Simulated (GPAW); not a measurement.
# Y L₃ ELNES/XANES of YSi2 (P6/mmm) from DFT

Aim: the near-edge shape at the Y L₃ edge of YSi2 (P6/mmm), and what the core hole does to it.

Main program and level: GPAW 26.7.0; X-ray absorption from dipole matrix elements to empty bands, plane-wave PAW LDA.

### Step 1. The structure

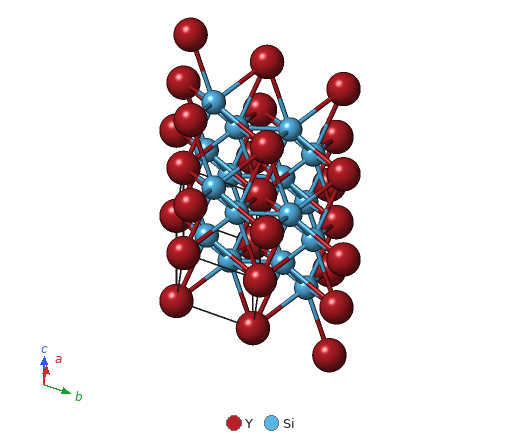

The starting structure, seen from a free direction (yttrium red, silicon blue). 2×2×2 cells are drawn. Some periodic images of atoms are drawn too.

### Step 2. The field without a hole

The ground state comes first: it tells whether the system has a gap, which decides how the excited electron is treated.

scf.py reads:

```python
import numpy as np
from ase import Atoms
from ase.parallel import parprint, paropen
from gpaw import GPAW, PW, FermiDirac, Mixer, MixerDif, setup_paths
from gpaw.test import gen
setup_paths.insert(0, '.')
gen('Y', name='nch2p', xcname='LDA', corehole=(2, 1, 0), write_xml=True)
from gpaw.mpi import world
world.barrier()

atoms = Atoms('YSi2',
    cell=[[3.85, 0, 0],
     [-1.925, 3.3341978, 0],
     [0, 0, 4.14]],
    scaled_positions=[[0, 0, 0],
     [0.66666667, 0.33333333, 0.5],
     [0.33333333, 0.66666667, 0.5]],
    pbc=True)
atoms.calc = calc = GPAW(legacy_gpaw=True, mode=PW(430, force_complex_dtype=True), xc='LDA', setups={0: 'nch2p'},
    kpts={'size': (7, 7, 6), 'gamma': True}, occupations=FermiDirac(0.05),
    charge=0, mixer=Mixer(0.1, 5, 50), maxiter=150,
    convergence={'density': 0.0001, 'eigenstates': 1e-6}, txt='scf.txt')
energy = atoms.get_potential_energy() + calc.get_reference_energy()
ef = calc.get_fermi_level()
out = dict(energy=energy, fermi=ef, forces=atoms.get_forces().tolist())
parprint(f'all-electron energy {energy:.4f} eV, Fermi level {ef:.4f} eV')
ev = np.array([[calc.get_eigenvalues(k, s) for k in range(len(calc.get_ibz_k_points()))] for s in range(calc.get_number_of_spins())])
out['homo'], out['lumo'], out['counts'] = ev[ev < ef].max(), ev[ev > ef].min(), sorted(set((ev < ef).sum((0, 2)).tolist()))
out['filled'] = (ev[:, 0] < ef).sum(1).tolist()
import json
with paropen('out.json', 'w') as f:
    json.dump(out, f)
```

Command:

```console
$ OMP_NUM_THREADS=1 mpirun -n 4 gpaw python scf.py
```

Numbers of over 12 decimals in the logs are rounded to 6 here.

What it wrote:

```text
Input parameters:
  convergence: {density: 0.0001,
                eigenstates: 1e-06}
  kpts: {gamma: True,
         size: (7, 7, 6)}
  maxiter: 150
  mixer: {backend: pulay,
          beta: 0.1,
          method: separate,
          nmaxold: 5,
          weight: 50}
  mode: {ecut: 430.0,
         force_complex_dtype: True,
         name: pw}
  occupations: {fixmagmom: False,
                name: fermi-dirac,
                width: 0.05}
  setups: {0: nch2p}

Initialize ...

[... PAW data sets ...]

Reference energy: -107705.312789  # eV

Spin-paired calculation

[... convergence settings ...]
Symmetries present (total): 8
  [... symmetry matrices ...]

294 k-points: 7 x 7 x 6 Monkhorst-Pack grid + [0.000000,0.000000,1/12]
64 k-points in the irreducible part of the Brillouin zone
       k-points in crystal coordinates                weights
   0:     0.00000000    0.00000000    0.00000000          1/294
   1:     0.00000000    0.00000000    0.16666667          2/294
   2:     0.00000000    0.00000000    0.33333333          2/294
   3:     0.00000000    0.00000000    0.50000000          1/294
   4:     0.00000000    0.14285714    0.00000000          2/294
   5:     0.00000000    0.14285714    0.16666667          4/294
   6:     0.00000000    0.14285714    0.33333333          4/294
   7:     0.00000000    0.14285714    0.50000000          2/294
   8:     0.00000000    0.28571429    0.00000000          2/294
   9:     0.00000000    0.28571429    0.16666667          4/294
          ...
  63:     0.42857143    0.42857143    0.50000000          4/294

Wave functions: Plane wave expansion
  Cutoff energy: 430.000 eV
  Number of coefficients (min, max): 1056, 1105
  Pulay-stress correction: 0.000000 eV/Ang^3 (de/decut=0.000000)
  Using FFTW library
  Wavefunction extrapolation:
    Improved wavefunction reuse through dual PAW basis

Occupation numbers: Fermi-Dirac:
  width: 0.0500  # eV

Eigensolver
   Davidson(niter=2)

Densities:
  Coarse grid: 20*20*20 grid
  Fine grid: 40*40*40 grid
  Total Charge: 0.000000

Density mixing:
  Method: separate
  Backend: pulay
  Linear mixing parameter: 0.1
  old densities: 5
  Width of damping distribution: 1.1
  Damping of long wavelength oscillations: 50

[... Hamiltonian set-up ...]
Number of atoms: 3
Number of atomic orbitals: 21
Number of bands in calculation: 16
Number of valence electrons: 19
Bands to converge: occupied

... initialized

Initializing position-dependent things.

Density initialized from atomic densities
Creating initial wave functions:
  16 bands from LCAO basis set

         Si  Si

       Y

Atomic positions and initial magnetic moments

Positions:
   0 Y      0.000000    0.000000    0.000000    ( 0.0000,  0.0000,  0.0000)
   1 Si     1.925000    1.111399    2.070000    ( 0.0000,  0.0000,  0.0000)
   2 Si    -0.000000    2.222799    2.070000    ( 0.0000,  0.0000,  0.0000)

Unit cell:
           periodic     x           y           z      points  spacing
  1. axis:    yes    3.850000    0.000000    0.000000    20     0.1667
  2. axis:    yes   -1.925000    3.334198    0.000000    20     0.1667
  3. axis:    yes    0.000000    0.000000    4.140000    20     0.2070

  Lengths:   3.850000   3.850000   4.140000
  Angles:   90.000000  90.000000 120.000000

Effective grid spacing dv^(1/3) = 0.1880

iter:   1   -19.003854
iter:   2   -18.917864   -1.33  -1.20
iter:   3   -18.780887   -1.53  -1.26
iter:   4   -18.839695   -2.17  -1.51
iter:   5   -18.799297   -1.91  -1.44
iter:   6   -18.800382   -2.81  -2.37
iter:   7   -18.798972c  -3.53  -2.64
iter:   8   -18.798784c  -4.66  -2.92
iter:   9   -18.798827c  -4.96  -3.36
iter:  10   -18.798768c  -5.34  -3.38
iter:  11   -18.798769c  -6.82c -4.28c

Converged after 11 iterations.

Dipole moment: (0.000000, -0.000000, -0.000000) |e|*Ang

Energy contributions relative to reference atoms: (reference = -107705.312789)

Kinetic:        +25.422107
Potential:      -18.457573
External:        +0.000000
XC:             -25.525637
Entropy (-ST):   -0.012340
Local:           -0.231497
SIC:             +0.000000
--------------------------
Free energy:    -18.804939
Extrapolated:   -18.798769

Showing only first 2 kpts
 Kpt  Band  Eigenvalues  Occupancy
  0     7      6.21054    2.00000
  0     8      7.32762    2.00000
  0     9      9.30190    1.93004
  0    10     10.50878    0.00000

  1     7      6.09873    2.00000
  1     8      8.65567    2.00000
  1     9      9.47620    0.91590
  1    10      9.55734    0.28581

Fermi level: 9.46777

No gap
No difference between direct/indirect transitions

Forces in eV/Ang:
  0 Y     0.00000    0.00000    0.00000
  1 Si    0.00000   -0.00001    0.00000
  2 Si    0.00000    0.00001    0.00000
Scalar-relativistic atomic LDA calculation for Y (Yttrium, Z=39)
Core hole in 2p state (2p occupation: 6.0)
750 radial gridpoints.
|------------------------------------------------|
|------------------------------------------------|
[... the atom generator's iteration count ...]

Energy contributions:
-------------------------
Kinetic:    +3468.645094
XC:          -105.479064
Potential:  -6743.658531
-------------------------
Total:      -3380.492502

state      eigenvalue         ekin         rmax
-----------------------------------------------
1s^2.0 :  -618.543443   785.386613        0.025
2s^2.0 :   -84.799187   156.853497        0.141
2p^6.0 :   -75.594584   151.889632        0.113
3s^2.0 :   -13.512336    39.809453        0.422
3p^6.0 :   -10.520490    36.681922        0.416
3d^10.0:    -5.564517    31.548104        0.361
4s^2.0 :    -1.763072     8.054635        1.128
4p^6.0 :    -1.027192     6.241997        1.244
4d^1.0 :    -0.097195     2.169838        1.804
5s^2.0 :    -0.155371     0.952255        3.320
5p^0.0 :    -0.054980     0.500247        4.410
-----------------------------------------------
(units: Bohr and Hartree)

Generating PAW setup
Kinetic energy of the core from tauc = 3468.026130082191
Cutoffs:
rc(s)=2.510
rc(p)=2.490
rc(d)=2.430
rc(vbar)=2.450
rc(comp)=2.410
rc(nct)=2.510

Kinetic energy of the core states: 3411.009492
Charge: 0.0
Core electrons: 28.0
Valence electrons: 11.0
Pseudo-core charge: 0.003786
Shape function alpha=1.722
Pseudo-electron charge 7.472037
state    eigenvalue         norm
--------------------------------
4s(2) :    -1.763072     0.685202
5s(2) :    -0.155371     0.971849
4p(6) :    -1.027192     0.548140
5p(0) :    -0.054980     0.976393
4d(1) :    -0.097195     0.865310
*d    :     0.902805
--------------------------------

Diagonalizing with gridspacing h=0.050

state   all-electron     PAW
-------------------------------
4s:      -1.763072    -1.763529
4p:      -1.027192    -1.027856
4d:      -0.097195    -0.097523
*f:                    0.059866
-------------------------------
all-electron energy -107724.1116 eV, Fermi level 9.4678 eV
```

It took 7.3 s on 4 MPI ranks of Intel Xeon Platinum 8488C (Sapphire Rapids), shared host; peak memory 0.18 GiB.

The mesh shows no gap, so the system is treated as a metal and the core electron is put at the Fermi level (neutral cell).

### Step 3. Spectrum without a core hole, Y atom 1

This cheap baseline ignores the attraction of the hole: it shows the absorber's empty states as they are in the ground state. The data set with a hole of occupation 0 only carries the core orbital.

The absorber has 12 Si at 3.04 Å (12-fold, site symmetry 6/mmm).

xas.py reads:

```python
import numpy as np
from ase import Atoms
from ase.parallel import parprint, paropen
from gpaw import GPAW, PW, FermiDirac, Mixer, MixerDif, setup_paths
from gpaw.test import gen
setup_paths.insert(0, '.')
gen('Y', name='nch2p', xcname='LDA', corehole=(2, 1, 0), write_xml=True)
from gpaw.mpi import world
world.barrier()

atoms = Atoms('YSi2',
    cell=[[3.85, 0, 0],
     [-1.925, 3.3341978, 0],
     [0, 0, 4.14]],
    scaled_positions=[[0, 0, 0],
     [0.66666667, 0.33333333, 0.5],
     [0.33333333, 0.66666667, 0.5]],
    pbc=True)
atoms.calc = calc = GPAW(legacy_gpaw=True, mode=PW(430, force_complex_dtype=True), xc='LDA', setups={0: 'nch2p'},
    kpts={'size': (10, 10, 8), 'gamma': True}, occupations=FermiDirac(0.1),
    charge=0, mixer=Mixer(0.1, 5, 50), maxiter=150,
    convergence={'density': 0.0001, 'eigenstates': 1e-6}, txt='scf.txt')
energy = atoms.get_potential_energy() + calc.get_reference_energy()
ef = calc.get_fermi_level()
out = dict(energy=energy, fermi=ef, forces=atoms.get_forces().tolist())
parprint(f'all-electron energy {energy:.4f} eV, Fermi level {ef:.4f} eV')
ev = np.array([[calc.get_eigenvalues(k, s) for k in range(len(calc.get_ibz_k_points()))] for s in range(calc.get_number_of_spins())])
out['homo'], out['lumo'], out['counts'] = ev[ev < ef].max(), ev[ev > ef].min(), sorted(set((ev < ef).sum((0, 2)).tolist()))
out['filled'] = (ev[:, 0] < ef).sum(1).tolist()

from ase.units import Ha
from gpaw.xas import dipole_matrix_elements
nb = int(calc.get_number_of_electrons() / 2) + 40
top = nb
nscf = calc.fixed_density(kpts={'size': (8, 8, 6), 'gamma': True},
    convergence={'eigenstates': 1.0}, txt='nscf.txt')
nscf.diagonalize_full_hamiltonian(nbands=nb)
cell = atoms.cell.array
ops = [cell.T @ U.T @ np.linalg.inv(cell.T) for U in nscf.wfs.kd.symmetry.op_scc]
E = np.arange(-25, 34, 0.1)
fwhm = np.interp(E, [4, 25], [1.5, 3.5])
Y, X, zero, highest = 0, 0, 1e9, 1e9
for spin in range(nscf.get_number_of_spins()):
    wfs = nscf.wfs
    mine = wfs.bd.get_slice()  # this rank's bands
    A = dipole_matrix_elements(wfs.setups[0])
    eps = np.zeros((wfs.kd.nibzkpts, nb))
    d = np.zeros((3, A.shape[1], wfs.kd.nibzkpts, nb), complex)
    for kpt in wfs.kpt_u:
        if kpt.s == spin and 0 in kpt.P_ani:
            eps[kpt.k, mine] = kpt.eps_n * Ha
            d[:, :, kpt.k, mine] = (kpt.weight * wfs.nspins / 2) ** 0.5 * np.inner(A, kpt.P_ani[0])
    world.sum(eps)
    world.sum(d)
    T = np.einsum('amkn,bmkn->abkn', d, d.conj()).real
    T = sum(np.einsum('ai,ijkn,bj->abkn', R, T, R) for R in ops) / len(ops)
    empty = eps > ef
    zero, highest = min(zero, eps[empty].min()), min(highest, eps[:, top - 1].min())
    lines = [(eps, T, empty)] if spin == 0 else lines + [(eps, T, empty)]
for eps, T, empty in lines:
    f = np.einsum('aakn->akn', T).reshape(3, -1)
    x = eps.ravel() - zero
    w = np.interp(x, E, fwhm) / 2.35482
    g = np.exp(-0.5 * ((E[:, None] - x) / w) ** 2) / (w * (2 * np.pi) ** 0.5)
    Y = Y + (f * empty.ravel()) @ g.T
    X = X + (f * ~empty.ravel()) @ g.T
out.update(E=E.round(2).tolist(), xas=Y.tolist(), xes=X.tolist(), zero=zero, valid=highest - zero, nk=len(eps), nb=nb)
for i in range(0, len(E), 10):
    parprint(f'{E[i]:7.2f}', *(f'{v:10.3e}' for v in Y[:, i]))
import json
with paropen('out.json', 'w') as f:
    json.dump(out, f)
```

Command:

```console
$ OMP_NUM_THREADS=1 mpirun -n 4 gpaw python xas.py
```

What it wrote:

```text
Input parameters:
  convergence: {density: 0.0001,
                eigenstates: 1e-06}
  kpts: {gamma: True,
         size: (10, 10, 8)}
  maxiter: 150
  mixer: {backend: pulay,
          beta: 0.1,
          method: separate,
          nmaxold: 5,
          weight: 50}
  mode: {ecut: 430.0,
         force_complex_dtype: True,
         name: pw}
  occupations: {fixmagmom: False,
                name: fermi-dirac,
[...]
*d    :     0.902805
--------------------------------

Diagonalizing with gridspacing h=0.050

state   all-electron     PAW
-------------------------------
4s:      -1.763072    -1.763529
4p:      -1.027192    -1.027856
4d:      -0.097195    -0.097523
*f:                    0.059866
-------------------------------
all-electron energy -107724.0991 eV, Fermi level 9.3245 eV
[...]
32.00  1.901e-05  1.901e-05  1.934e-05
  33.00  1.774e-05  1.774e-05  1.828e-05
[key lines of the parts left out:]
Converged after 11 iterations.
Dipole moment: (0.000000, -0.000000, -0.000000) |e|*Ang
Free energy:    -18.814500
Fermi level: 9.32447
```

Run time: 67 s. Hardware: 4 MPI ranks; peak memory 0.34 GiB.

The Y L₃ spectrum, Y atom 1, no core hole (energy from the lowest empty level; intensity scaled to a mean of 1 over the first 20 eV; polarised curves are means over the symmetry-equivalent atoms):

```csv
E (eV),isotropic,ε ⊥ c,ε ∥ c
-2.0,0.00,0.00,0.00
-0.5,0.10,0.10,0.11
1.0,0.71,0.72,0.69
2.5,1.68,1.67,1.72
4.0,2.46,2.52,2.34
5.5,1.50,1.48,1.54
7.0,1.24,1.22,1.27
8.5,1.03,1.02,1.05
10.0,0.78,0.75,0.84
11.5,0.63,0.62,0.64
13.0,0.66,0.69,0.60
14.5,0.58,0.58,0.58
16.0,0.55,0.56,0.55
17.5,0.67,0.70,0.62
19.0,0.66,0.67,0.64
20.5,0.51,0.50,0.51
22.0,0.42,0.41,0.43
23.5,0.41,0.40,0.42
25.0,0.46,0.46,0.47
26.5,0.63,0.62,0.65
28.0,0.81,0.79,0.86
29.5,0.91,0.90,0.92
31.0,0.93,0.93,0.93
```

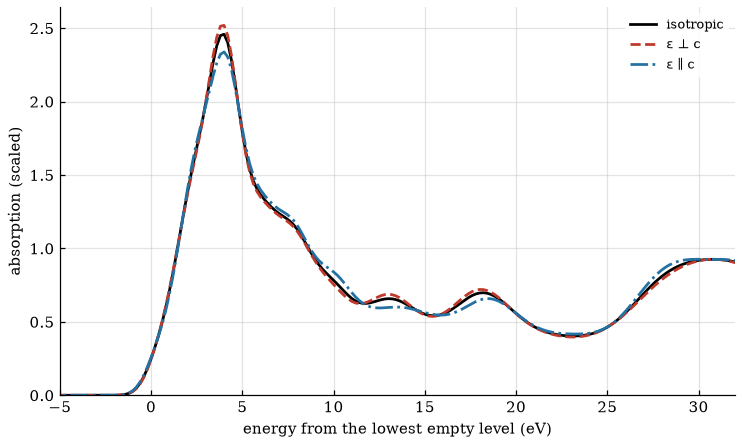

The Y L₃ edge, Y atom 1, no core hole: main maxima at 4.0 and 18.2 eV.

Main maxima below 30 eV (height): 4.0 eV (2.46) and 18.2 eV (0.70). At an L edge the dipole rule selects empty d (and weakly s) states on the absorber, and the strong line at the onset measures the empty part of its d band.

The same matrix elements for filled bands give the Y L₃ emission of Y atom 1 (ground-state approximation; energy from the lowest empty level, largest value 1):

```csv
E (eV),emission
-24.0,0.00
-22.5,0.00
-21.0,0.00
-19.5,0.00
-18.0,0.00
-16.5,0.00
-15.0,0.00
-13.5,0.00
-12.0,0.02
-10.5,0.04
-9.0,0.04
-7.5,0.05
-6.0,0.12
-4.5,0.32
-3.0,0.73
-1.5,1.00
0.0,0.61
1.5,0.02
3.0,0.00
```

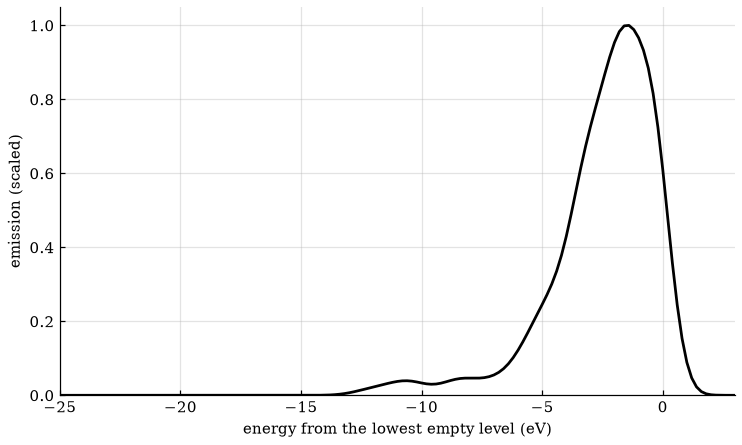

X-ray emission from the filled bands.

Emission maxima: -1.4 eV (1.00).

### Step 4. Reference energy of the supercell

The photon energy needs a difference of total energies, so the cell and mesh of the coming hole run are first run without a hole.

Changes to scf.py since step 2:

```diff
@@ -10,12 +10,18 @@
 
-atoms = Atoms('YSi2',
-    cell=[[3.85, 0, 0],
-     [-1.925, 3.3341978, 0],
-     [0, 0, 4.14]],
+atoms = Atoms('Y3Si6',
+    cell=[[-3.85, 0, -4.14],
+     [1.925, 3.3341978, -4.14],
+     [1.925, -3.3341978, -4.14]],
     scaled_positions=[[0, 0, 0],
-     [0.66666667, 0.33333333, 0.5],
-     [0.33333333, 0.66666667, 0.5]],
+     [0.33333333, 0.33333333, 0.33333333],
+     [0.66666667, 0.66666667, 0.66666667],
+     [0.5, 0.16666667, 0.83333333],
+     [0.83333333, 0.5, 0.16666667],
+     [0.16666667, 0.83333333, 0.5],
+     [0.83333333, 0.16666667, 0.5],
+     [0.16666667, 0.5, 0.83333333],
+     [0.5, 0.83333333, 0.16666667]],
     pbc=True)
 atoms.calc = calc = GPAW(legacy_gpaw=True, mode=PW(430, force_complex_dtype=True), xc='LDA', setups={0: 'nch2p'},
-    kpts={'size': (7, 7, 6), 'gamma': True}, occupations=FermiDirac(0.05),
+    kpts={'size': (5, 5, 5), 'gamma': True}, occupations=FermiDirac(0.1),
     charge=0, mixer=Mixer(0.1, 5, 50), maxiter=150,
```

Command:

```console
$ OMP_NUM_THREADS=1 mpirun -n 4 gpaw python scf.py
```

What it wrote:

```text
Input parameters:
  convergence: {density: 0.0001,
                eigenstates: 1e-06}
  kpts: {gamma: True,
         size: (5, 5, 5)}
  maxiter: 150
  mixer: {backend: pulay,
          beta: 0.1,
          method: separate,
          nmaxold: 5,
          weight: 50}
  mode: {ecut: 430.0,
         force_complex_dtype: True,
         name: pw}
  occupations: {fixmagmom: False,
                name: fermi-dirac,
[...]
5s(2) :    -0.155371     0.971849
4p(6) :    -1.027192     0.548140
5p(0) :    -0.054980     0.976393
4d(1) :    -0.097195     0.865310
*d    :     0.902805
--------------------------------

Diagonalizing with gridspacing h=0.050

state   all-electron     PAW
-------------------------------
4s:      -1.763072    -1.763529
4p:      -1.027192    -1.027856
4d:      -0.097195    -0.097523
*f:                    0.059866
-------------------------------
all-electron energy -323172.3472 eV, Fermi level 9.3159 eV
[key lines of the parts left out:]
Converged after 12 iterations.
Dipole moment: (0.000000, 0.000000, 0.000000) |e|*Ang
Free energy:    -56.477252
Fermi level: 9.31586
```

The job ended after 25 s (4 MPI ranks; peak memory 0.25 GiB; 99 s of CPU time).

Reference energy: -323172.347 eV with the cores included.

[end of part 1 of 3]

[Banner, clock and machine lines of the logs are left out without a mark of their own.]

[Logs are printed without paths, hosts, clocks, repeated set-up lines and the standing remarks that a program may print on its own settings, such as how far it seeks lower states.]

[Hosts, paths, dates, database ids (printed as entryN), source tags and the programs' standing remarks are cut or masked in the printed files.]

[Lists of maxima count a maximum above −3 eV only where it reaches 4 % of the highest in the window and stands out from its surroundings by 2 % of it (1.5 % where it reaches 55 %); shoulders and weaker maxima are passed over, and of the rest the first, up to two pre-edge ones and the few strongest are named.]
